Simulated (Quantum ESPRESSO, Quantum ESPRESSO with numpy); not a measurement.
# ZnH2 (invented, CdI2 type): polar coupling, polarons and model mobilities, part 2 of 2

Wanted: Fröhlich constants, polaron energies and a first estimate of mobilities in ZnH2 (invented, CdI2 type). The cell was relaxed beforehand at this level; its volume lies 35.0 % under that of the starting entry.

Quantum ESPRESSO 7.5; DFT PBEsol, scalar-relativistic, plane waves, GBRV ultrasoft pseudopotentials.

So far. Step 3 (Effective masses): The refined gap is 1.686 eV, 39 meV under the value on the ground-state mesh, which misses an extremum. Step 4 (Deformation potentials): One per cent more volume, by uniform scaling, moves the gap of 1.69 eV by -21 meV.

### 9. Polaron and mobility models

The masses and dielectric data now enter closed formulas: Feynman's polaron for polar coupling, and, with the potentials and the stiffness, relaxation times for acoustic, polar and impurity scattering.

This step: DFT PBEsol, scalar-relativistic, plane waves, GBRV ultrasoft pseudopotentials (Quantum ESPRESSO with numpy post-processing).

Numbers from this step:

- electron hydrogenic level: 4.94 meV, effective-mass donor or acceptor, conductivity mass and static constant
- electron bohr radius: 50.7 Å
- hole hydrogenic level: 8.56 meV, effective-mass donor or acceptor, conductivity mass and static constant
- hole bohr radius: 29.2 Å
- Fröhlich estimate of the gap shift: -178 meV, zero-point, weak-coupling estimate
- Wannier exciton binding: 47.1, 3.13 meV, with eps_inf and with eps_static

Parabolic valleys; elastic rates added, polar scattering with in-scattering (Rode's ladder). Electrons at 300 K, model:

| n = N_ionised (cm^-3) | mobility (cm²/Vs) | \|S\| (uV/K) | conductivity (S/cm) | power factor (uW/cm K²) |
| --- | --- | --- | --- | --- |
| 1.00e15 | 975 | 995 | 0.156 | 0.154 |
| 1.00e16 | 964 | 797 | 1.55 | 0.982 |
| 1.00e17 | 912 | 603 | 14.6 | 5.32 |
| 1.00e18 | 746 | 417 | 119 | 20.7 |
| 1.00e19 | 486 | 231 | 778 | 41.5 |
| 1.00e20 | 252 | 69 | 4040 | 19.1 |

Parabolic valleys; elastic rates added, polar scattering with in-scattering (Rode's ladder). Holes at 300 K, model:

| n = N_ionised (cm^-3) | mobility (cm²/Vs) | \|S\| (uV/K) | conductivity (S/cm) | power factor (uW/cm K²) |
| --- | --- | --- | --- | --- |
| 1.00e15 | 762 | 1144 | 0.122 | 0.16 |
| 1.00e16 | 755 | 946 | 1.21 | 1.08 |
| 1.00e17 | 715 | 752 | 11.4 | 6.47 |
| 1.00e18 | 573 | 565 | 91.8 | 29.3 |
| 1.00e19 | 350 | 379 | 560 | 80.3 |
| 1.00e20 | 210 | 176 | 3370 | 105 |

Isotropic Froehlich model, one effective LO mode; binding, v, w, mass and radius near 0 K, while the mobility takes v and w at 300 K. Polarons, by row:

| carrier | Froehlich alpha | alpha hw (meV) | Feynman binding energy (meV) | v | w | model mass v²/w² (band masses) | radius (Å) | Hellwarth mobility at 300 K (cm²/Vs) |
| --- | --- | --- | --- | --- | --- | --- | --- | --- |
| electron | 0.695 | 81 | 82.1 | 3.02 | 2.86 | 1.12 | 27.2 | 537 |
| hole | 0.832 | 97 | 98.5 | 3.04 | 2.84 | 1.15 | 20.7 | 251 |

300 K, model. Table of mobility by carriers; values in cm²/Vs:

| carriers (cm^-3) | electron, mobility | hole, mobility |
| --- | --- | --- |
| 1.0e15 | 975 | 762 |
| 1.0e16 | 964 | 755 |
| 1.0e17 | 912 | 715 |
| 1.0e18 | 746 | 573 |
| 1.0e19 | 486 | 350 |
| 1.0e20 | 252 | 210 |

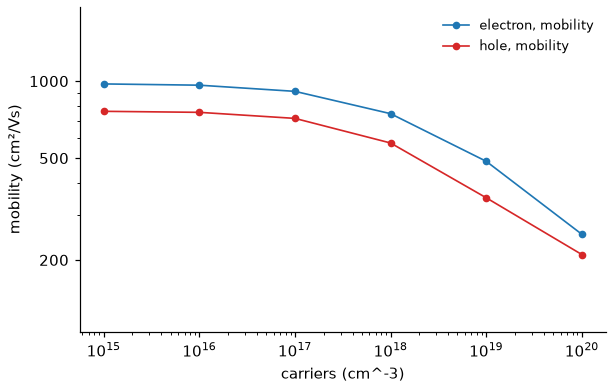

Mobility against carriers.

Models at n = N_ionised = 1e16 cm^-3; no intervalley or optical deformation scattering. The electron mobility by temperature; values in cm²/Vs:

| temperature (K) | Hellwarth polaron | acoustic | polar optical | impurity | total |
| --- | --- | --- | --- | --- | --- |
| 100 | 1.6e6 | 9340 | 2.0e7 | 90400 | 7020 |
| 150 | 26500 | 5080 | 2.3e5 | 1.5e5 | 4320 |
| 200 | 3610 | 3300 | 24200 | 2.1e5 | 2650 |
| 300 | 537 | 1800 | 2460 | 3.5e5 | 964 |
| 400 | 218 | 1170 | 727 | 5.0e5 | 422 |
| 500 | 129 | 835 | 335 | 6.7e5 | 228 |
| 700 | 72.2 | 504 | 132 | 1.0e6 | 102 |

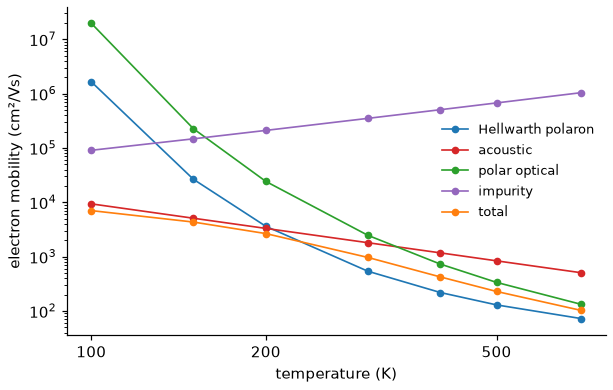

Electron mobility, plotted against temperature.

Models at n = N_ionised = 1e16 cm^-3; no intervalley or optical deformation scattering. Hole mobility against temperature; values in cm²/Vs:

| temperature (K) | Hellwarth polaron | acoustic | polar optical | impurity | total |
| --- | --- | --- | --- | --- | --- |
| 100 | 7.7e5 | 12900 | 9.5e6 | 59100 | 8220 |
| 150 | 12400 | 7030 | 1.1e5 | 96900 | 5280 |
| 200 | 1690 | 4570 | 11700 | 1.4e5 | 2900 |
| 300 | 251 | 2490 | 1180 | 2.3e5 | 755 |
| 400 | 102 | 1610 | 350 | 3.4e5 | 278 |
| 500 | 60.4 | 1160 | 161 | 4.5e5 | 138 |
| 700 | 33.8 | 697 | 63.7 | 7.0e5 | 57.7 |

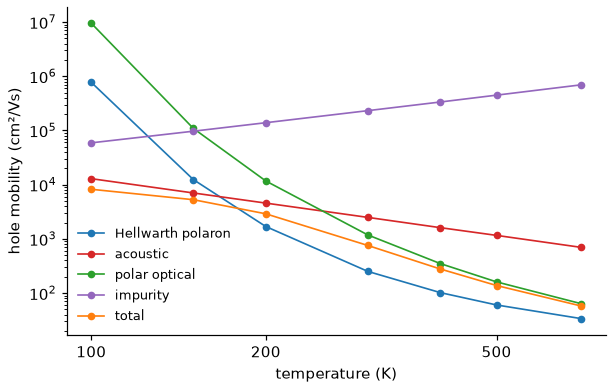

Hole mobility, plotted against temperature.

Formulas: α = (e²/4πε₀ħ)(1/ε∞ − 1/ε₀)√(m/2ħω) with the density-of-states mass of one valley; Feynman's variational v and w at temperature (Ōsaka), with Hellwarth's mobility on the conductivity mass; acoustic rate ∝ D² kT g(E)/C; Brooks–Herring impurities; elastic rates added at each energy, and the polar term solved with its in-scattering on Rode's ladder of energies E ± ħω; hydrogenic level 13.6 eV · m/ε₀² on the conductivity mass.

The models took:

| Item | Value |
| --- | --- |
| masses from | DFT PBEsol, scalar-relativistic, plane waves, GBRV ultrasoft pseudopotentials  |
| coupling from | DFT PBEsol, scalar-relativistic, plane waves, GBRV ultrasoft pseudopotentials  |
| ε∞ | 7.422  |
| ε static | 28.79  |
| LO energy | 116.6 meV, effective (Hellwarth-Biaggio B) |
| longitudinal modulus | 86.3 GPa |
| potential reference | deepest semicore band  |
| electron DOS mass | 0.414 m_e, one valley and band |
| electron conductivity mass | 0.301 m_e |
| electron valleys or bands | 2  |
| electron deformation potential | 6.06 eV (0.5 at least) |
| hole DOS mass | 0.593 m_e, one valley and band |
| hole conductivity mass | 0.521 m_e |
| hole valleys or bands | 6  |
| hole deformation potential | 2.99 eV (0.5 at least) |

### 10. Results

```json
{
 "electron polaron": "α = 0.695, binding 82.1 meV, Hellwarth mobility (polar modes) 537 cm²/Vs at 300 K",
 "hole polaron": "α = 0.832, binding 98.5 meV, Hellwarth mobility (polar modes) 251 cm²/Vs at 300 K",
 "electron mobility, model, 300 K, 1e17 cm⁻³": "912 cm²/Vs",
 "hole mobility, model, 300 K, 1e17 cm⁻³": "715 cm²/Vs",
 "electron hydrogenic level": "4.94 meV, effective-mass donor or acceptor, conductivity mass and static constant",
 "electron bohr radius": "50.7 Å",
 "hole hydrogenic level": "8.56 meV, effective-mass donor or acceptor, conductivity mass and static constant",
 "hole bohr radius": "29.2 Å",
 "Fröhlich estimate of the gap shift": "-178 meV, zero-point, weak-coupling estimate",
 "Wannier exciton binding": "47.1, 3.13 meV, with eps_inf and with eps_static"
}
```

**Reading.** Both carriers couple weakly to the polar modes (α under 1), and a band picture holds. The continuum model cannot tell whether a carrier traps itself on a few atoms, as holes do in many halides and oxides. Two models stand side by side: the polaron model dresses the carrier and counts polar modes alone, while the relaxation-time model keeps the bare mass and adds acoustic and impurity scattering, so their mobilities need not agree. Hellwarth's formula also reads low where kT is well under the phonon energy, by about 3kT/2ħω. For electrons at 300 K and 1e16 cm⁻³ the acoustic scattering limits the model's mobility. For holes at 300 K and 1e16 cm⁻³ the polar optical scattering limits the model's mobility. The pressure coefficient in the table follows from the strain along each axis, since pressure strains this cell unevenly. The masses differ strongly by direction, which one averaged mobility hides. These are closed-form models on parabolic, isotropic bands, good for trends. They leave out intervalley, optical deformation and piezoelectric scattering, so where polar coupling is weak the mobilities can be several times too high, for holes up to ten times. Semilocal functionals usually give gaps that are too small, and light masses that are too light along with them. The structure was built on a prototype and is not known to exist; its stability against other structures was not tested. Below cubic symmetry pressure strains the axes unequally, so the pressure coefficient is built from the potentials along the axes and differs from −a/B.

Measured cost of this study's runs, whether or not they are used above (PBEsol, ZnH2, 3 atoms, cutoff 45 Ry), on shared hosts:

| program | run | k-mesh | hardware | runs | wall time |
| --- | --- | --- | --- | --- | --- |
| Quantum ESPRESSO's pw.x | SCF | 9×9×6 | 4 MPI ranks of Intel Xeon Platinum 8375C at 2.90GHz (Ice Lake) | 1 | 5.7 s |
| Quantum ESPRESSO's pw.x | bands at fixed density | – | 4 MPI ranks of Intel Xeon Platinum 8375C at 2.90GHz (Ice Lake) | 1 | 5.5 s |
| Quantum ESPRESSO's ph.x | phonons by linear response | 9×9×6 | 4 MPI ranks of Intel Xeon Platinum 8375C at 2.90GHz (Ice Lake) | 1 | 77 s |
| Quantum ESPRESSO's dynmat.x | zone-centre modes, IR and Raman | 9×9×6 | 1 thread of Intel Xeon Platinum 8375C at 2.90GHz (Ice Lake) | 3 | 0.66 s each |

Each time is that of one step. Some steps read the files of earlier runs, which need not all be listed here.

[Launcher and loader lines and one remark on files are left out of these logs.]

[Logs are printed without paths, hosts, clocks, repeated set-up lines and the standing remarks that a program may print on its own settings, such as how far it seeks lower states.]

[Hosts, paths, dates, database ids (printed as entryN), source tags and the programs' standing remarks are cut or masked in the printed files.]
